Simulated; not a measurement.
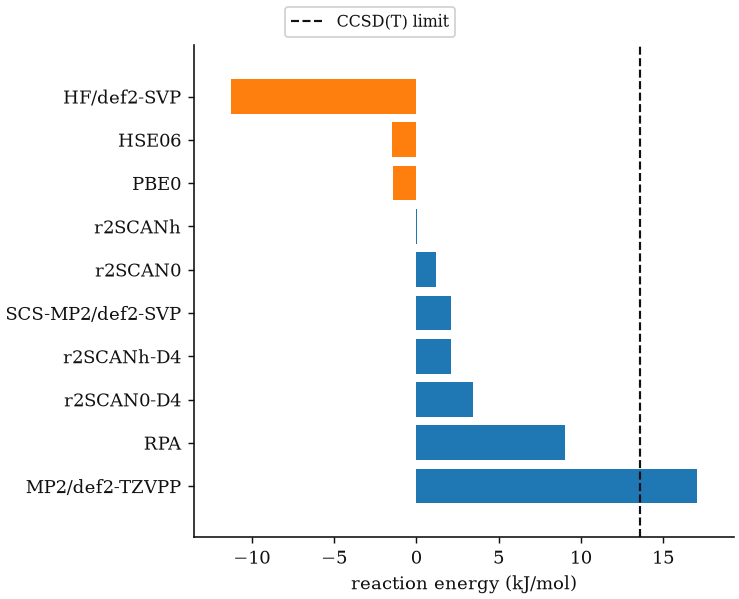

Electronic reaction energy of C₃H₆ClFO (COC(C)(F)Cl) + HF (F) → C₂H₃ClF₂ (CC(F)(F)Cl) + CH₄O (CO) (SMILES in brackets) at several levels (functionals in def2-TZVPP unless a basis is named), isolated molecules at PBE0-D4 triple-zeta geometries, minima by their frequencies, no zero-point or thermal terms. The line is frozen-core CCSD(T) at the basis limit (MP2 extrapolated from triple and quadruple zeta, plus CCSD(T) less MP2 in a smaller set). RPA holds a correlation term that converges slowly with the basis, so part of the distance to the limit is basis error. No dispersion term is added to HSE06, PBE0, r2SCANh and r2SCAN0. The distance of HF/def2-SVP, SCS-MP2/def2-SVP and MP2/def2-TZVPP to the limit includes basis error.

Q: What do zero-point energy and temperature add?

A: Zero-point change 4.2 kJ/mol; at 298.15 K and 1 bar the CCSD(T) limit plus thermal terms gives an enthalpy of reaction of 15.5 and a free energy of 7.5 kJ/mol (harmonic PBE0-D4 modes, ideal gas).

Q: What range do the values span, the line included?

A: From −11.3 kJ/mol (HF/def2-SVP) to 17.1 kJ/mol (MP2/def2-TZVPP).

Caveats: one conformer of each flexible molecule.
